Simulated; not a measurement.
# CsLi2ScS3: what a guessed cell relaxes into, part 2 of 3

Aim: relax a trial structure of CsLi2ScS3 and see where it ends.

DFT PBE, scalar-relativistic, plane waves, PAW. Earlier steps stand in the parts before.

## 3. Rough relaxation on the coarse mesh

The input, input.yaml:

```yaml
crystal:
  lattice:
    - [5.90383811, 0.0, 0.0]
    - [-2.95191905, 5.11287378, 0.0]
    - [0.0, 0.0, 6.47388392]
  atoms:
    - { symbol: Cs, position: [0.0, 0.0, 0.0] }
    - { symbol: Li, position: [0.33333333, 0.66666667, 0.5] }
    - { symbol: Li, position: [0.66666667, 0.33333333, 0.5] }
    - { symbol: Sc, position: [0.0, 0.0, 0.5] }
    - { symbol: S, position: [0.5, 0.0, 0.0] }
    - { symbol: S, position: [0.0, 0.5, 0.0] }
    - { symbol: S, position: [0.5, 0.5, 0.0] }
basis:
  ecutwfc: 420
kpoints:
  mp_grid: { grid: [3, 3, 4] }
hamiltonian:
  xc: pbe
scf:
  occupations: { method: gaussian, width: 0.1 }
  lower_state_search: "off"
output:
  forces: true
  stress: true
  eigenvalues: true
relax:
  adjacent_minimum: "off"
  f_tol: 0.04
  max_steps: 70
  cell: { stress_tol: 0.4 }
```

Command:

```sh
dft run input.yaml --threads 1 --pin off --max-ram 2048MiB --backend cpu --events-out ev --progress --plain --runs-dir out
```

What it wrote:

```text
Warning: RAYON_NUM_THREADS=1 ignored (pool sized by the plan → 1); use --threads N
Engine: dft, aarch64-unknown-linux-gnu
Pseudopotentials: kind: paw
Pseudopotential: Cs, paw, valence charge 9, recommended cutoff 420 eV (normal), Cs.paw
Pseudopotential: Li, paw, valence charge 3, recommended cutoff 420 eV (normal), Li.paw
Pseudopotential: Sc, paw, valence charge 11, recommended cutoff 420 eV (normal), Sc.paw
Pseudopotential: S, paw, valence charge 6, recommended cutoff 420 eV (normal), S.paw
Functional definition: PBE
  parameter kappa = 0.804
  parameter beta = 0.06672455060314922
  exchange = pbe_x(kappa = kappa, mu = beta*pi^2/3)
  correlation = pbe_c(beta = beta)
Crystal: 7 atoms, lattice volume = 195.418 Å³
Basis set: ecut = 420 eV, 3825 PW (Γ), exchange–correlation on 80×80×90 points (8 copies of the dense FFT grid, shifted against one another)
Bands: 29, of which v1, the nominal top of the filled ones, is band 22 counted from 1 (21 counted from 0)
Symmetry: 24 space group operations
Space group: P6/mmm (ITA 191), of the structure as read, at distance tolerance 5.8e-5 Å
k-points: 9 of 36
Non-local potential: Cs, projectors of the file, l = 0: 3, l = 1: 2, l = 2: 2, l = 3: 2
Non-local potential: Li, projectors of the file, l = 0: 3, l = 1: 2, l = 2: 1
Non-local potential: Sc, projectors of the file, l = 0: 3, l = 1: 2, l = 2: 3, l = 3: 1
Non-local potential: S, projectors of the file, l = 0: 2, l = 1: 2, l = 2: 2
PAW form: soft (Blöchl's): semilocal exchange-correlation on the pseudo side does not see the compensation charge
PAW one-centre angular grid: Cs, 194 points (default); XC on 64 Gauss nodes
PAW one-centre angular grid: Li, 110 points (default); XC on 64 Gauss nodes
PAW one-centre angular grid: Sc, 590 points (default); XC on 64 Gauss nodes
PAW one-centre angular grid: S, 110 points (default); XC on 64 Gauss nodes
Initial density: superposition of atomic densities (neutral atoms: chi_scale 0, normalization atom), corrected by the library's trained network
Initial wavefunctions: pseudopotential atomic-orbital guess
Functional: x = pbe(κ = 0.804, μ = 0.2195149727645171), c = pbe(β = 0.06672455060314922)
SCF iter   1: F=—  HF=-10917.592350 eV  |F-HF|=—  |Δ(HF+E_count)|=         —  Δρ=2.32e-2  dr2=4.79e0  ethr=1.77e-3  ⟨swp⟩=5.9  Hψ=1151  notcnv=0
preconditioner: auto → Kerker (q_TF=auto, 2.128 Å⁻¹)  [metal: Δε(μ)=0.098 eV  Ē_g=5.781 eV  σ=0.100 eV  W_gap=0.50  n_scr=22 (ndim 8)  ℏωp=14.5 eV  f_vac=0.000  D(μ)=4.49/eV (n_scr^D=22)]
SCF iter   2: F=—  HF=-10917.392420 eV  |F-HF|=—  |Δ(HF+E_count)|=   2.00e-1  Δρ=1.16e-2  dr2=5.01e-1  ethr=1.77e-3  ⟨swp⟩=2.0  Hψ=370  notcnv=0  defer=2
SCF iter   3: F=—  HF=-10917.374554 eV  |F-HF|=—  |Δ(HF+E_count)|=   1.79e-2  Δρ=3.55e-3  dr2=7.82e-2  ethr=1.14e-3  ⟨swp⟩=1.8  Hψ=287  notcnv=0
SCF iter   4: F=—  HF=-10917.370962 eV  |F-HF|=—  |Δ(HF+E_count)|=   3.59e-3  Δρ=5.90e-3  dr2=1.83e-1  ethr=1.78e-4  ⟨swp⟩=1.2  Hψ=261  notcnv=0  defer=2  recentre
SCF iter   5: F=—  HF=-10917.367518 eV  |F-HF|=—  |Δ(HF+E_count)|=   3.44e-3  Δρ=1.76e-3  dr2=1.32e-2  ethr=1.78e-4  ⟨swp⟩=1.1  Hψ=268  notcnv=0  defer=2
SCF iter   6: F=—  HF=-10917.365335 eV  |F-HF|=—  |Δ(HF+E_count)|=   2.18e-3  Δρ=5.02e-4  dr2=3.01e-3  ethr=3.00e-5  ⟨swp⟩=2.1  Hψ=343  notcnv=0  defer=2
SCF iter   7: F=—  HF=-10917.365186 eV  |F-HF|=—  |Δ(HF+E_count)|=   1.49e-4  Δρ=4.53e-4  dr2=1.20e-3  ethr=6.85e-6  ⟨swp⟩=1.3  Hψ=314  notcnv=0
SCF iter   8: F=—  HF=-10917.365167 eV  |F-HF|=—  |Δ(HF+E_count)|=   1.88e-5  Δρ=2.08e-4  dr2=2.60e-4  ethr=2.73e-6  ⟨swp⟩=1.0  Hψ=261  notcnv=0
SCF iter   9: F=—  HF=-10917.365161 eV  |F-HF|=—  |Δ(HF+E_count)|=   6.31e-6  Δρ=3.22e-5  dr2=4.68e-6  ethr=5.91e-7  ⟨swp⟩=1.0  Hψ=261  notcnv=0
SCF iter  10: F=—  HF=-10917.365316 eV  |F-HF|=—  |Δ(HF+E_count)|=   1.55e-4  Δρ=3.86e-6  dr2=3.75e-8  ethr=2.27e-10  ⟨swp⟩=3.9  Hψ=1023  notcnv=0
SCF iter  11: F=-10917.365316 eV  HF=-10917.365316 eV  |F-HF|=5.82e-9  |Δ(HF+E_count)|=   1.04e-8  Δρ=1.57e-6  dr2=1.03e-8  ethr=8.52e-11  ⟨swp⟩=2.8  Hψ=835  notcnv=0
SCF 1 converged in 11 iterations: F = -10917.365316 eV  dr2 = 1.03e-8
relax step   1: F+E_penalty+E_count = -10917.36531594 eV  Δ(F+E_penalty+E_count) = +0.000e0 eV  max|allowed force component| = 1.817e-17 eV/Å  Δτ_max = 0.0000 Å  P = +1.405 GPa  Ω = 195.418 Å³  (11 SCF iters, dr2 threshold 1.00e-7 eV, accepted)
Crystal: 7 atoms, lattice volume = 199.214 Å³
Basis set: ecut = 420 eV, 3855 PW (Γ), exchange–correlation on 80×80×90 points (8 copies of the dense FFT grid, shifted against one another)
Initial density: handed on by an earlier stage of this run
Initial wavefunctions: those handed on with the density
SCF iter   1: F=—  HF=-10918.103997 eV  |F-HF|=—  |Δ(HF+E_count)|=         —  Δρ=1.46e-2  dr2=1.53e0  ethr=3.10e-3  ⟨swp⟩=7.2  Hψ=1209  notcnv=0
preconditioner: auto → Resta (q_TF=auto, 2.121 Å⁻¹)  ε∞=7.6  [insulator: Δε(μ)=0.109 eV  Ē_g=5.588 eV  σ=0.100 eV  W_gap=0.56  n_scr=28 (ndim 8)  ℏωp=14.4 eV  f_vac=0.000  D(μ)=5.22/eV (n_scr^D=28)  ε∞_Penn≈7.6]
SCF iter   2: F=—  HF=-10917.976772 eV  |F-HF|=—  |Δ(HF+E_count)|=   1.27e-1  Δρ=5.24e-3  dr2=1.32e-1  ethr=3.10e-3  ⟨swp⟩=1.0  Hψ=333  notcnv=0
preconditioner: auto → Kerker (q_TF=auto, 2.121 Å⁻¹)  [metal: Δε(μ)=0.023 eV  Ē_g=5.435 eV  σ=0.100 eV  W_gap=0.13  n_scr=28 (ndim 8)  ℏωp=14.4 eV  f_vac=0.000  D(μ)=12.56/eV (n_scr^D=144)]
SCF iter   3: F=—  HF=-10917.972669 eV  |F-HF|=—  |Δ(HF+E_count)|=   4.10e-3  Δρ=2.20e-3  dr2=2.35e-2  ethr=3.00e-4  ⟨swp⟩=1.0  Hψ=261  notcnv=0
SCF iter   4: F=—  HF=-10917.969493 eV  |F-HF|=—  |Δ(HF+E_count)|=   3.18e-3  Δρ=2.32e-3  dr2=3.46e-2  ethr=5.33e-5  ⟨swp⟩=2.3  Hψ=349  notcnv=0
SCF iter   5: F=—  HF=-10917.968440 eV  |F-HF|=—  |Δ(HF+E_count)|=   1.05e-3  Δρ=6.86e-4  dr2=2.34e-3  ethr=5.33e-5  ⟨swp⟩=1.1  Hψ=262  notcnv=0
SCF iter   6: F=—  HF=-10917.968451 eV  |F-HF|=—  |Δ(HF+E_count)|=   1.10e-5  Δρ=6.87e-4  dr2=3.26e-3  ethr=5.31e-6  ⟨swp⟩=1.3  Hψ=265  notcnv=0
SCF iter   7: F=—  HF=-10917.968350 eV  |F-HF|=—  |Δ(HF+E_count)|=   1.02e-4  Δρ=1.35e-4  dr2=1.25e-4  ethr=5.31e-6  ⟨swp⟩=1.0  Hψ=261  notcnv=0
SCF iter   8: F=—  HF=-10917.968594 eV  |F-HF|=—  |Δ(HF+E_count)|=   2.44e-4  Δρ=3.98e-5  dr2=1.03e-5  ethr=2.85e-7  ⟨swp⟩=1.8  Hψ=268  notcnv=0
SCF iter   9: F=-10917.968594 eV  HF=-10917.968594 eV  |F-HF|=2.51e-8  |Δ(HF+E_count)|=   2.84e-7  Δρ=3.93e-6  dr2=5.23e-8  ethr=1.59e-9  ⟨swp⟩=3.8  Hψ=952  notcnv=0
the search or the solves at the SCF's close seem to have found levels that the self-consistency loop had missed (the run counts 1). By its estimate they hold under 1e-12 electrons; where the run keeps them, the occupations were computed again with them
SCF 2 converged in 9 iterations: F = -10917.968594 eV  dr2 = 5.23e-8
relax step   2: F+E_penalty+E_count = -10917.96859366 eV  Δ(F+E_penalty+E_count) = -6.033e-1 eV  max|allowed force component| = 2.908e-17 eV/Å  Δτ_max = 0.0000 Å  P = -0.325 GPa  Ω = 199.214 Å³  energy of the carried Pulay correction = -1.587e-4 eV  (9 SCF iters, dr2 threshold 7.00e-7 eV, accepted)
Crystal: 7 atoms, lattice volume = 193.753 Å³
Basis set: ecut = 420 eV, 3781 PW (Γ), exchange–correlation on 80×80×90 points (8 copies of the dense FFT grid, shifted against one another)
iter 1 solved again at ethr=5.65e-4 eV; its pass at ethr=3.10e-3 eV (dr2=2.49e-1 eV) is discarded
SCF iter   1: F=—  HF=-10918.367135 eV  |F-HF|=—  |Δ(HF+E_count)|=         —  Δρ=8.53e-3  dr2=2.50e-1  ethr=5.65e-4  ⟨swp⟩=1.4  Hψ=1475  notcnv=0
preconditioner: auto → Kerker (q_TF=auto, 2.131 Å⁻¹)  [metal: Δε(μ)=0.048 eV  Ē_g=5.534 eV  σ=0.100 eV  W_gap=0.27  n_scr=26 (ndim 8)  ℏωp=14.6 eV  f_vac=0.000  D(μ)=12.18/eV (n_scr^D=132)]
SCF iter   2: F=—  HF=-10918.339382 eV  |F-HF|=—  |Δ(HF+E_count)|=   2.78e-2  Δρ=4.92e-3  dr2=1.22e-1  ethr=5.65e-4  ⟨swp⟩=1.7  Hψ=277  notcnv=0
SCF iter   3: F=—  HF=-10918.328974 eV  |F-HF|=—  |Δ(HF+E_count)|=   1.04e-2  Δρ=1.68e-3  dr2=1.44e-2  ethr=2.77e-4  ⟨swp⟩=1.3  Hψ=265  notcnv=0
SCF iter   4: F=—  HF=-10918.327490 eV  |F-HF|=—  |Δ(HF+E_count)|=   1.48e-3  Δρ=5.57e-4  dr2=7.32e-4  ethr=3.28e-5  ⟨swp⟩=1.6  Hψ=272  notcnv=0
SCF iter   5: F=—  HF=-10918.327491 eV  |F-HF|=—  |Δ(HF+E_count)|=   1.17e-6  Δρ=1.83e-4  dr2=8.00e-5  ethr=1.66e-6  ⟨swp⟩=2.3  Hψ=458  notcnv=0
SCF iter   6: F=—  HF=-10918.327703 eV  |F-HF|=—  |Δ(HF+E_count)|=   2.12e-4  Δρ=7.41e-5  dr2=1.35e-5  ethr=1.82e-7  ⟨swp⟩=2.0  Hψ=372  notcnv=0
SCF iter   7: F=—  HF=-10918.327703 eV  |F-HF|=—  |Δ(HF+E_count)|=   1.21e-7  Δρ=1.43e-5  dr2=7.49e-7  ethr=3.07e-8  ⟨swp⟩=2.0  Hψ=444  notcnv=0
SCF iter   8: F=-10918.327703 eV  HF=-10918.327703 eV  |F-HF|=2.24e-8  |Δ(HF+E_count)|=   3.27e-8  Δρ=4.73e-6  dr2=6.88e-8  ethr=1.59e-9  ⟨swp⟩=5.3  Hψ=1052  notcnv=0
the search or the solves at the SCF's close seem to have found levels that the self-consistency loop had missed (the run counts 1). By its estimate they hold under 1e-12 electrons; where the run keeps them, the occupations were computed again with them
SCF 3 converged in 8 iterations: F = -10918.327703 eV  dr2 = 6.88e-8
relax step   3: F+E_penalty+E_count = -10918.32770311 eV  Δ(F+E_penalty+E_count) = -3.591e-1 eV  max|allowed force component| = 8.591e-18 eV/Å  Δτ_max = 0.0000 Å  P = -0.497 GPa  Ω = 193.753 Å³  energy of the carried Pulay correction = -4.999e-6 eV  (8 SCF iters, dr2 threshold 7.00e-7 eV, accepted)
[... 12 lines left out ...]
relax step   4: F+E_penalty+E_count = -10918.60092888 eV  Δ(F+E_penalty+E_count) = -2.732e-1 eV  max|allowed force component| = 6.774e-18 eV/Å  Δτ_max = 0.0000 Å  P = -0.474 GPa  Ω = 187.241 Å³  energy of the carried Pulay correction = +1.917e-4 eV  (8 SCF iters, dr2 threshold 7.00e-7 eV, accepted)
[... 15 lines left out ...]
relax step   5: F+E_penalty+E_count = -10918.80526356 eV  Δ(F+E_penalty+E_count) = -2.043e-1 eV  max|allowed force component| = 9.252e-18 eV/Å  Δτ_max = 0.0000 Å  P = -0.207 GPa  Ω = 179.456 Å³  energy of the carried Pulay correction = +4.428e-4 eV  (10 SCF iters, dr2 threshold 7.00e-7 eV, accepted)
[... 12 lines left out ...]
relax step   6: F+E_penalty+E_count = -10918.86876580 eV  Δ(F+E_penalty+E_count) = -6.350e-2 eV  max|allowed force component| = 4.626e-18 eV/Å  Δτ_max = 0.0000 Å  P = +1.015 GPa  Ω = 172.205 Å³  energy of the carried Pulay correction = +6.854e-4 eV  (8 SCF iters, dr2 threshold 7.00e-7 eV, accepted)
[... 13 lines left out ...]
relax step   7: F+E_penalty+E_count = -10918.88170499 eV  Δ(F+E_penalty+E_count) = -1.294e-2 eV  max|allowed force component| = 2.660e-17 eV/Å  Δτ_max = 0.0000 Å  P = +0.001 GPa  Ω = 176.906 Å³  energy of the carried Pulay correction = +5.203e-4 eV  (8 SCF iters, dr2 threshold 7.00e-7 eV, accepted)
[... 11 lines left out ...]
relax step   8: F+E_penalty+E_count = -10918.88888874 eV  Δ(F+E_penalty+E_count) = -7.184e-3 eV  max|allowed force component| = 3.903e-18 eV/Å  Δτ_max = 0.0000 Å  P = -0.198 GPa  Ω = 178.361 Å³  energy of the carried Pulay correction = +4.609e-4 eV  (6 SCF iters, dr2 threshold 7.00e-7 eV, accepted)
Basis set: ecut = 420 eV, 3509 PW (Γ), exchange–correlation on 90×90×72 points (8 copies of the dense FFT grid, shifted against one another)
Initial wavefunctions: pseudopotential atomic-orbital guess (no wavefunctions were taken with the density)
iter 1 solved again at ethr=5.87e-7 eV; its pass at ethr=3.10e-3 eV (dr2=2.58e-4 eV) is discarded
SCF iter   1: F=—  HF=-10918.888888 eV  |F-HF|=—  |Δ(HF+E_count)|=         —  Δρ=1.93e-4  dr2=5.26e-6  ethr=5.87e-7  ⟨swp⟩=2.9  Hψ=1845  notcnv=0
preconditioner: auto → Kerker (q_TF=auto, 2.161 Å⁻¹)  [metal: Δε(μ)=0.042 eV  Ē_g=6.243 eV  σ=0.100 eV  W_gap=0.23  n_scr=26 (ndim 8)  ℏωp=15.2 eV  f_vac=0.000  D(μ)=10.73/eV (n_scr^D=118)]
SCF iter   2: F=—  HF=-10918.889511 eV  |F-HF|=—  |Δ(HF+E_count)|=   6.23e-4  Δρ=9.81e-5  dr2=1.08e-6  ethr=1.20e-8  ⟨swp⟩=2.0  Hψ=455  notcnv=0
SCF iter   3: F=—  HF=-10918.889666 eV  |F-HF|=—  |Δ(HF+E_count)|=   1.56e-4  Δρ=9.90e-6  dr2=1.24e-7  ethr=2.45e-9  ⟨swp⟩=2.0  Hψ=458  notcnv=0
SCF iter   4: F=—  HF=-10918.889668 eV  |F-HF|=—  |Δ(HF+E_count)|=   1.25e-6  Δρ=3.17e-6  dr2=2.48e-8  ethr=2.81e-10  ⟨swp⟩=2.1  Hψ=421  notcnv=0
SCF iter   5: F=—  HF=-10918.889668 eV  |F-HF|=—  |Δ(HF+E_count)|=   4.00e-8  Δρ=1.08e-6  dr2=5.38e-9  ethr=5.65e-11  ⟨swp⟩=2.2  Hψ=340  notcnv=0
SCF iter   6: F=-10918.889668 eV  HF=-10918.889668 eV  |F-HF|=3.86e-10  |Δ(HF+E_count)|=  2.78e-10  Δρ=3.66e-7  dr2=7.21e-10  ethr=1.02e-11  ⟨swp⟩=4.4  Hψ=857  notcnv=0
SCF 9 converged in 6 iterations: F = -10918.889668 eV  dr2 = 7.21e-10
relax step   9: F+E_penalty+E_count = -10918.88966764 eV  Δ(F+E_penalty+E_count) = -7.789e-4 eV  max|allowed force component| = 1.090e-17 eV/Å  Δτ_max = 0.0000 Å  P = -0.189 GPa  Ω = 178.361 Å³  stress off target by 2.49e-1 GPa  SCF on the basis re-selected at this cell (its energy is not comparable with the rows above)  (6 SCF iters)
basis re-selected at this cell: Δ(F+E_penalty+E_count) = -7.789e-4 eV, ΔP = +0.009 GPa vs the last step (what re-selecting the basis moved, of the pressure what is left beyond the Pulay correction that the steps carried, after the strain that the cell walked since its last selection, with what the two solves' SCF thresholds leave and, on support functions, any second-order correction that the steps lacked; it is no measure of the basis error at this ecutwfc). The dense FFT grid was sized anew with the basis: this SCF ran on 45×45×36 points, the steps before it on 40×40×45, so part of this shift can come from that change (see relax.cell in the input reference). This SCF's stress stands 2.49e-1 GPa from its target on what of the cell is left free (relax.cell.stress_tol is 4.00e-1 GPa) and its largest allowed force component is 1.09e-17 eV/Å (relax.f_tol is 4.00e-2 eV/Å): within both
SCF converged after 6 iterations
Free energy (F): -10918.889668 eV
Harris-Foulkes:  -10918.889668 eV  (|F-HF|=3.86e-10)
Internal energy: -10918.836039 eV  (E = F + TS)
E sigma→0 (E₀):  -10918.862853 eV
Entropy (-TS):   -0.053628 eV (-7.661 meV/atom)
Fermi energy:    5.064095 eV
--- Per-component energies (eV) ---
  E_band       = -447.702439
  E_kinetic    = 763.953423
  E_local      = -2082.676845  (includes V_loc(G=0)·N_el)
  E_nonlocal   = 138.586408
  E_hartree    = 726.993659
  E_xc         = -587.864182
  E_vxc        = -541.106573  (∫ρ·V_xc dr)
  E_paw        = -7867.091634  (= ΣΔE_a)
  E_vpaw       = -180.447078  (= ΣTr[D̂ρ^β])
  E_aug_tail   = 0.000045  (compensation charges beyond the density's cutoff)
  E_ewald      = -2010.736914
  E_smearing   = -0.053628  (= −TS)
  E_closure    = -0.000000  (closes the sum)
  Σ components = -10918.889668   (vs F -10918.889668, Δ=0.00e0)
--- Forces (eV/Å), atoms counted from 1 ---
  atom   1  Cs    -0.00000000    -0.00000000     0.00000000
  atom   2  Li     0.00000000     0.00000000    -0.00000000
  atom   3  Li    -0.00000000    -0.00000000     0.00000000
  atom   4  Sc     0.00000000    -0.00000000     0.00000000
  atom   5  S     -0.00000000     0.00000000     0.00000000
  atom   6  S      0.00000000    -0.00000000     0.00000000
  atom   7  S      0.00000000    -0.00000000     0.00000000
  max |Σ_I F_I| component: 4.63e-18 eV/Å
--- Stress (GPa, compression-positive) ---
       -0.249466       0.000000      -0.000000
        0.000000      -0.249466       0.000000
       -0.000000       0.000000      -0.067872
  P = ⅓ Tr σ = -0.1889 GPa (-1.889 kbar)
--- Band table (eV; the first three rows and the last of 9) ---
  k-point 0: bands = ["-45.5598", "-42.1432", "-42.1425", "-24.4141", "-24.3054", "-24.3054", "-17.3914", "-7.2307", "-6.0439", "-6.0439", "-4.4846", "-4.2178", "-4.2178", "1.0735", "2.3535", "3.1695", "3.1695", "3.7798", "3.7798", "4.0854", "4.3779", "4.3779", "4.9687", "5.3359", "5.3359", "5.3891", "6.0209", "6.0209", "8.4614"]
  k-point 1: bands = ["-45.5600", "-42.1432", "-42.1425", "-24.4587", "-24.3045", "-24.3045", "-17.1926", "-7.2113", "-6.0259", "-6.0259", "-5.2010", "-4.2758", "-4.2758", "1.0823", "1.6791", "3.2095", "3.2095", "3.2831", "3.2831", "4.8940", "4.8940", "4.9842", "5.1375", "5.7041", "5.7041", "6.0382", "6.0382", "6.8011", "7.3877"]
  k-point 2: bands = ["-45.5602", "-42.1432", "-42.1425", "-24.5020", "-24.3036", "-24.3036", "-16.9857", "-7.1912", "-6.0077", "-6.0077", "-5.8375", "-4.3321", "-4.3321", "1.0913", "1.2591", "2.9316", "2.9316", "3.2781", "3.2781", "4.9999", "5.9069", "5.9277", "5.9277", "5.9662", "5.9662", "6.0285", "6.0285", "6.0889", "6.0889"]
  k-point 8: bands = ["-45.5602", "-42.1428", "-42.1428", "-24.5019", "-24.3037", "-24.3037", "-16.9812", "-6.9450", "-6.9450", "-5.9942", "-5.8286", "-3.7185", "-3.7185", "1.9172", "1.9172", "2.5257", "2.5257", "2.6561", "2.7458", "4.1328", "4.1328", "5.0823", "5.3399", "5.5498", "5.5498", "5.9842", "5.9842", "7.5273", "7.5273"]
--- Relaxed structure (8 steps of the walk, 8 accepted, 1 SCFs on fresh bases) ---
  F+E_penalty+E_count = -10918.88966764 eV   max|allowed force component| = 1.090e-17 eV/Å   (the final SCF, on the basis selected at the relaxed cell)
  cell:  # Å, volume = 178.3606 Å³
    - [6.420609401394323, -3.1394329581414787e-9, 7.837546141423301e-34]
    - [-3.210304697978333, 5.560410850954399, -1.1837539468315011e-33]
    - [1.7188602728678022e-33, -8.594301364339013e-34, 4.995924803175423]
  atoms:
    - { symbol: Cs, position: [-1.1005297249427578e-34, -1.568529363840275e-34, -3.7812179481557537e-35] }
    - { symbol: Li, position: [0.33333333333333337, 0.6666666666666667, 0.5000000000000001] }
    - { symbol: Li, position: [0.6666666666666667, 0.33333333333333337, 0.5000000000000001] }
    - { symbol: Sc, position: [3.638734851900608e-35, -1.8245557300200856e-35, 0.5000000000000001] }
    - { symbol: S, position: [0.5000000000000001, -1.6706243766945145e-68, -1.865268045407408e-34] }
    - { symbol: S, position: [2.7755575615628914e-17, 0.5000000000000001, 1.9300331921636804e-34] }
    - { symbol: S, position: [0.5000000000000001, 0.5000000000000001, -8.375268577645425e-36] }
```

It took 32 s on 1 thread of Arm Neoverse V2, shared host; peak memory 0.45 GiB.

The steps of the relaxation:

| step | E - E(step 1) (eV/cell) | largest force component (eV/Å) | pressure (GPa) | volume (Å³) |
| --- | --- | --- | --- | --- |
| 1 | 0.0000 | 0.0000 | 1.40 | 195.42 |
| 2 | -0.6033 | 0.0000 | -0.33 | 199.21 |
| 3 | -0.9624 | 0.0000 | -0.50 | 193.75 |
| 4 | -1.2356 | 0.0000 | -0.47 | 187.24 |
| 5 | -1.4399 | 0.0000 | -0.21 | 179.46 |
| 6 | -1.5035 | 0.0000 | 1.01 | 172.20 |
| 7 | -1.5164 | 0.0000 | 0.00 | 176.91 |
| 8 | -1.5236 | 0.0000 | -0.20 | 178.36 |
| 9 | -1.5244 | 0.0000 | -0.19 | 178.36 |

Step 1 is the start. Step 9 repeats the geometry before it on a plane-wave basis chosen anew for that cell, so its energy need not be comparable with the rows above.

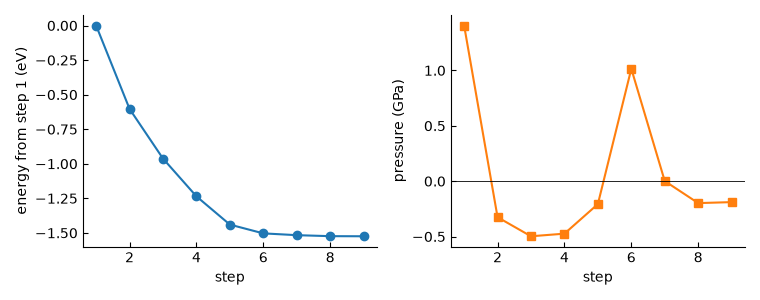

Energy and pressure along the relaxation.

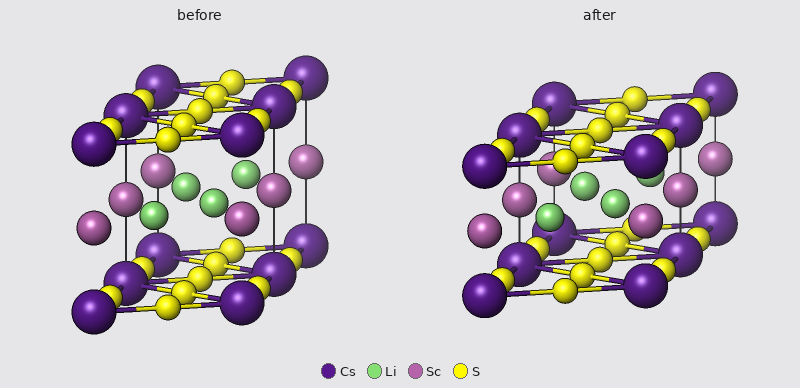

The structure before (left) and after (right) the relaxation, drawn at the same scale.

|  | before | after | change |
| --- | --- | --- | --- |
| a (Å) | 5.904 | 6.421 | +8.8 % |
| b (Å) | 5.904 | 6.421 | +8.8 % |
| c (Å) | 6.474 | 4.996 | -22.8 % |
| volume (Å³/atom) | 27.92 | 25.48 | -8.7 % |
| shortest distance (Å) | 2.952 | 2.498 | -15.4 % |
| space group (0.01 Å) | P6/mmm | P6/mmm | same |

Forces and stress were held to the start's 24 operations: a distortion of lower symmetry was not tested.

(Continued in part 3 of 3.)
